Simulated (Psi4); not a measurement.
## BH2Br: field calculation

BH2Br, SMILES BBr, computed with ACPF/def2-SVPD, RHF, DKH3, in an applied electric field (Psi4 1.11).

The geometry comes from this level: PBE0-D4/def2-TZVP.

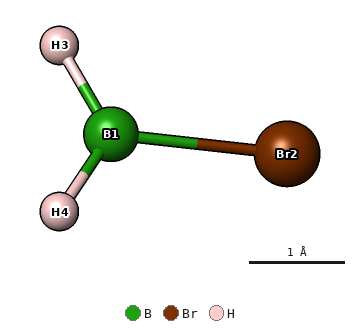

*The structure (ball-and-stick view, seen at a tilt; atoms are numbered from 1 in the order of the input).*

Bond lengths as drawn: B–Br 1.89 Å and B–H 1.19 Å.

**Input file (bbrh2.py)**
```python
import psi4

psi4.set_memory(1600000000)
psi4.set_num_threads(1)
psi4.set_output_file('output.dat', False)

molecule = psi4.geometry("""
0 1
B     -0.29082885     0.04724315    -0.18311446
Br     2.77808638    -0.68672647     1.49439542
H     -2.09986367    -1.16652794     0.36226050
H     -0.28251406     1.69206077    -1.71190290
units au
symmetry c1
no_reorient
no_com
""")

psi4.set_options({
    'freeze_core': True,
    'perturb_h': True,
    'perturb_with': 'dipole',
    'perturb_dipole': [-0.0, -0.01, -0.0],
    'relativistic': 'dkh',
    'dkh_order': 3,
})

E, wfn = psi4.energy('acpf/def2-SVPD', return_wfn=True)
print(f'total energy {E:.8f} hartree = {E * 27.211386:.5f} eV')
```

Run as:
```bash
python bbrh2.py
```

**What the program printed**
```
Psi4 1.11 release

Relativistic analytic gradients are not implemented yet, re-routing to finite differences.

   => Loading Basis Set <=

    Name: DEF2-SVPD
    Role: ORBITAL
    Keyword: BASIS

         ---------------------------------------------------------
                                   SCF
                              RHF Reference
                        1 Threads,   1525 MiB Core
         ---------------------------------------------------------

  ==> Geometry <==

    Molecular point group: c1
    Full point group: C1

    Geometry (in Bohr), charge = 0, multiplicity = 1:

       Center              X                  Y                   Z               Mass
    ------------   -----------------  -----------------  -----------------  -----------------
         B           -0.290828850000     0.047243150000    -0.183114460000    11.009305360000
         BR           2.778086380000    -0.686726470000     1.494395420000    78.918337600000
         H           -2.099863670000    -1.166527940000     0.362260500000     1.007825032230
         H           -0.282514060000     1.692060770000    -1.711902900000     1.007825032230

  Running in c1 symmetry.

  Rotational constants: A =      7.55517  B =      0.07272  C =      0.07203 [cm^-1]
  Rotational constants: A = 226498.18763  B =   2180.23391  C =   2159.53976 [MHz]
  Nuclear repulsion =   67.822063301223722

  Charge       = 0
  Multiplicity = 1
  Electrons    = 42
  Nalpha       = 21
  Nbeta        = 21

  ==> Algorithm <==

  SCF Algorithm Type is PK.
  DIIS enabled.
  MOM disabled.
  Fractional occupation disabled.
  Guess Type is SAD.
  Energy threshold   = 1.00e-08
  Density threshold  = 1.00e-08
  Integral threshold = 1.00e-12

  ==> Primary Basis <==

  Basis Set: DEF2-SVPD
    Blend: DEF2-SVPD
    Number of shells: 31
    Number of basis functions: 77
    Number of Cartesian functions: 83
    Spherical Harmonics?: true
    Max angular momentum: 2

   => Loading Basis Set <=

    Name: (DEF2-SVPD AUX)
    Role: DECON
    Keyword: BASIS_RELATIVISTIC

  ==> Integral Setup <==

  Using in-core PK algorithm.
   Calculation information:
      Number of atoms:                   4
      Number of AO shells:              31
      Number of primitives:             59
      Number of atomic orbitals:        83
      Number of basis functions:        77

      Integral cutoff                 1.00e-12
      Number of threads:                 1

  Performing in-core PK
  Using 9021012 doubles for integral storage.
  We computed 121537 shell quartets total.
  Whereas there are 123256 unique shell quartets.

  ==> DiskJK: Disk-Based J/K Matrices <==

    J tasked:                  Yes
    K tasked:                  Yes
    wK tasked:                  No
    Memory [MiB]:             1144
    Schwarz Cutoff:          1E-12

  Perturbing V by -0.010000 mu(y).
    Computing 3-order Douglas-Kroll-Hess integrals.
    Adding Douglas-Kroll-Hess corrections to the potential integrals.
  Minimum eigenvalue in the overlap matrix is 9.2192251570E-04.
  Reciprocal condition number of the overlap matrix is 1.4803668669E-04.
    Using symmetric orthogonalization.

  ==> Pre-Iterations <==

  SCF Guess: Superposition of Atomic Densities via on-the-fly atomic UHF (no occupation information).

   -------------------------
    Irrep   Nso     Nmo
   -------------------------
     A         77      77
   -------------------------
    Total      77      77
   -------------------------

  ==> Iterations <==

                        Total Energy        Delta E     RMS |[F,P]|

   @RHF iter SAD: -2619.33423360132383   -2.61933e+03   0.00000e+00
   @RHF iter   1: -2621.33436725044430   -2.00013e+00   1.43538e-02 ADIIS/DIIS
   @RHF iter   2: -2621.48400895171562   -1.49642e-01   7.51176e-03 ADIIS/DIIS
   @RHF iter   3: -2621.53539324957865   -5.13843e-02   3.63294e-04 ADIIS/DIIS
   @RHF iter   4: -2621.53588817664422   -4.94927e-04   7.92857e-05 DIIS
   @RHF iter   5: -2621.53594711795995   -5.89413e-05   2.95928e-05 DIIS
   @RHF iter   6: -2621.53595826570609   -1.11477e-05   7.20114e-06 DIIS
   @RHF iter   7: -2621.53595906088321   -7.95177e-07   1.25330e-06 DIIS
   @RHF iter   8: -2621.53595907925956   -1.83763e-08   3.18813e-07 DIIS
   @RHF iter   9: -2621.53595908005309   -7.93534e-10   6.23537e-08 DIIS
   @RHF iter  10: -2621.53595908008811   -3.50155e-11   1.36486e-08 DIIS
   @RHF iter  11: -2621.53595908009356   -5.45697e-12   3.33865e-09 DIIS
  Energy and wave function converged.

  ==> Post-Iterations <==

    Orbital Energies [Eh]
    ---------------------

    Doubly Occupied:

       1A   -496.060512     2A    -66.925310     3A    -59.305579
       4A    -59.305084     5A    -59.304627     6A    -10.108373
       7A     -7.683612     8A     -7.572006     9A     -7.567524
      10A     -7.565441    11A     -3.173121    12A     -3.171528
      13A     -3.169214    14A     -3.165030    15A     -3.164807
      16A     -1.059527    17A     -0.699540    18A     -0.557227
      19A     -0.513367    20A     -0.447599    21A     -0.415169

    Virtual:

      22A      0.045611    23A      0.057184    24A      0.084671
      25A      0.096384    26A      0.112739    27A      0.137831
      28A      0.176271    29A      0.195543    30A      0.213237
      31A      0.230534    32A      0.265036    33A      0.272989
      34A      0.279059    35A      0.300739    36A      0.311701
      37A      0.338802    38A      0.342234    39A      0.361966
      40A      0.382643    41A      0.412371    42A      0.443371
      43A      0.445507    44A      0.482448    45A      0.487598
      46A      0.529834    47A      0.568763    48A      0.614615
      49A      0.733502    50A      0.755045    51A      0.850107
      52A      0.887649    53A      0.891741    54A      0.928285
      55A      0.936749    56A      1.055461    57A      1.061723
      58A      1.145553    59A      1.184230    60A      1.194762
      61A      1.326366    62A      1.383752    63A      1.429037
      64A      1.668541    65A      1.718978    66A      1.726614
      67A      2.079811    68A      2.180712    69A      2.246398
      70A      2.414852    71A      2.896647    72A      2.917130
      73A      4.045047    74A      4.047144    75A      4.070373
      76A      4.103927    77A      4.236300

    Final Occupation by Irrep:
              A
    DOCC [    21 ]
    NA   [    21 ]
    NB   [    21 ]

  @RHF Final Energy: -2621.53595908009356

   => Energetics <=

    Nuclear Repulsion Energy =             67.8220633012237215
    One-Electron Energy =               -3776.8476485566416159
    Two-Electron Energy =                1087.4896261753244744
    Total Energy =                      -2621.5359590800935621

Computation Completed

Properties will be evaluated at   0.000000,   0.000000,   0.000000 [a0]

Properties computed using the SCF density matrix

 Multipole Moments:

 ------------------------------------------------------------------------------------
     Multipole            Electronic (a.u.)      Nuclear  (a.u.)        Total (a.u.)
 ------------------------------------------------------------------------------------

 L = 1.  Multiply by 2.5417464519 to convert [e a0] to [Debye]
 Dipole X            :        -93.7440085           93.3965013           -0.3475072
 Dipole Y            :         23.6655835          -23.2736779            0.3919056
 Dipole Z            :        -50.2452203           50.0386250           -0.2065953
 Magnitude           :                                                    0.5630567

 ------------------------------------------------------------------------------------

	total time  =          2 seconds =       0.03 minutes
   => Loading Basis Set <=

    Name: (DEF2-SVPD AUX)
    Role: DECON
    Keyword: BASIS_RELATIVISTIC

 MINTS: Wrapper to libmints.

   Calculation information:
      Number of threads:                 1
      Number of atoms:                   4
      Number of AO shells:              31
      Number of SO shells:              31
      Number of primitives:             59
      Number of atomic orbitals:        83
      Number of basis functions:        77

      Number of irreps:                  1
      Integral cutoff                 1.00e-12
      Number of functions per irrep: [  77 ]

 OEINTS: Overlap, kinetic, potential, dipole, and quadrupole integrals
         stored in file 35.

      Computing two-electron integrals...done
      Computed 4119231 non-zero two-electron integrals.
        Stored in file 33.

        ==> Transform all two-electron integrals <==

	Presorting SO-basis two-electron integrals.
	Sorting File: SO Ints (nn|nn) nbuckets = 1
	Constructing frozen core operators
	Starting first half-transformation.
	Sorting half-transformed integrals.
	First half integral transformation complete.
	Starting second half-transformation.
	Two-electron integral transformation complete.

	total time  =          1 seconds =       0.02 minutes

        **********************************************************
        *                                                        *
        *                   CCSD Integral Sort                   *
        *                                                        *
        **********************************************************

        CC integral sort will use                    116.60 mb

        Number of (ab|cd) temporary files:                2
        Number of (ab|ci) temporary files:                3
        Starting temporary file number:                 270

        Initial sort........done.

        Sort (IJ|KL)........done.
        Sort (IJ|KA) 1/2....done.
        Sort (IJ|KA) 2/2....done.
        Sort (IA|JB)........done.
        Sort (IJ|AB)........done.
        Sort (IA|BC) 1/3....done.
        Sort (IA|BC) 2/3....done.
        Sort (IA|BC) 3/3....done.
        Sort (AB|CD) 1/2....done.
        Sort (AB|CD) 2/2....done.

	total time  =          0 seconds =       0.00 minutes

        *******************************************************
        *                                                     *
        *                        ACPF                         *
        *          Averaged Coupled Pair Functional           *
        *                                                     *
        *                                                     *
        *******************************************************

  ==> Input parameters <==

        Freeze core orbitals?                 yes
        Use frozen natural orbitals?           no
        r_convergence:                  1.000e-07
        e_convergence:                  1.000e-06
        Number of DIIS vectors:                 8
        Number of frozen core orbitals:        10
        Number of active occupied orbitals:    11
        Number of active virtual orbitals:     56
        Number of frozen virtual orbitals:      0

  ==> Memory <==

        available memory =                           1525.88 mb
        minimum memory requirements for QCISD =         8.75 mb
        (T) algorithm:                                  6.41 mb (low-memory)
        memory requirements for QCISD(T) =              6.41 mb

  ==> Define tiling <==

        v(ab,cd) diagrams will be evaluated in   1 blocks.
        v(ab,ci) diagrams will be evaluated in   1 blocks over ov2.
        v(ab,ci) diagrams will be evaluated in   1 blocks over ov.

  Allocate cpu memory (    28.19 mb).....done.
  Initialize cpu memory..................done.

  Begin ACPF iterations

   Iter  DIIS          Energy       d(Energy)          |d(T)|     time
      0   0 1   -0.3256175192 -145.3565602747    0.2747342260        0
      1   1 1   -0.3353876529   -0.0097701337    0.0541784794        0
      2   2 1   -0.3457403403   -0.0103526874    0.0196749518        1
      3   3 1   -0.3470460466   -0.0013057064    0.0097366004        0
      4   4 1   -0.3473049526   -0.0002589060    0.0044970262        0
      5   5 1   -0.3473879237   -0.0000829711    0.0019411508        0
      6   6 1   -0.3474035105   -0.0000155868    0.0005940717        0
      7   7 1   -0.3474051177   -0.0000016071    0.0001530386        0
      8   8 1   -0.3474052078   -0.0000000902    0.0000492162        0
      9   8 2   -0.3474052169   -0.0000000091    0.0000145281        1
     10   8 3   -0.3474052175   -0.0000000007    0.0000050739        0
     11   8 4   -0.3474052176   -0.0000000001    0.0000017174        0
     12   8 5   -0.3474052176   -0.0000000000    0.0000006858        0
     13   8 6   -0.3474052176   -0.0000000000    0.0000002650        0
     14   8 7   -0.3474052176   -0.0000000000    0.0000001320        0
     15   8 8   -0.3474052176   -0.0000000000    0.0000000624        1

  ACPF iterations converged!

  ACPF variational energy:      -0.347405217642
  ACPF transition energy:       -0.347405216564

        OS SCS-MP2 correlation energy:          -0.282026937103
        SS SCS-MP2 correlation energy:          -0.030198357194
        SCS-MP2 correlation energy:             -0.312225294297
      * SCS-MP2 total energy:                -2621.848184374390

        OS MP2 correlation energy:              -0.235022447586
        SS MP2 correlation energy:              -0.090595071581
        MP2 correlation energy:                 -0.325617519167
      * MP2 total energy:                    -2621.861576599261

        OS ACPF correlation energy:             -0.262163725621
        SS ACPF correlation energy:             -0.085241490943
        ACPF correlation energy:                -0.347405217642
      * ACPF total energy:                   -2621.883364297736

  Total time for ACPF iterations:       1.51 s (user)
                                        0.85 s (system)
                                           3 s (total)

  Time per iteration:                   0.10 s (user)
                                        0.06 s (system)
                                        0.20 s (total)

	total time  =          3 seconds =       0.05 minutes
```

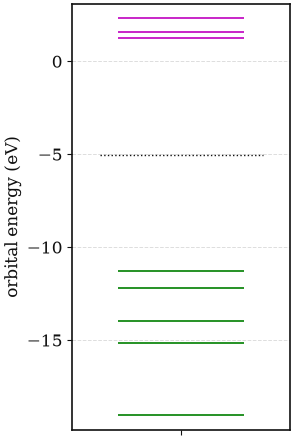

*Orbital energies near the frontier; the dotted line parts filled from empty levels, and levels within 0.02 eV of each other stand side by side.*

Highest filled −11.30 eV, lowest empty 1.24 eV, 12.54 eV apart.

**Key numbers**

| quantity | value |
| --- | --- |
| outcome | converged |
| total energy | −2621.883364 hartree |
| SCF energy | −2621.535959 hartree |
| MP2 energy | −2621.861577 hartree |
| correlation energy | −0.347405 hartree |
| basis functions | 77 |
| HOMO | −11.30 eV |
| LUMO | 1.24 eV |
| hardware | 1 thread of Intel Xeon @ 2.90GHz (Ice Lake), 192 GiB of memory available, shared host |
| wall time | 8.1 s |
| peak memory | 0.42 GiB |
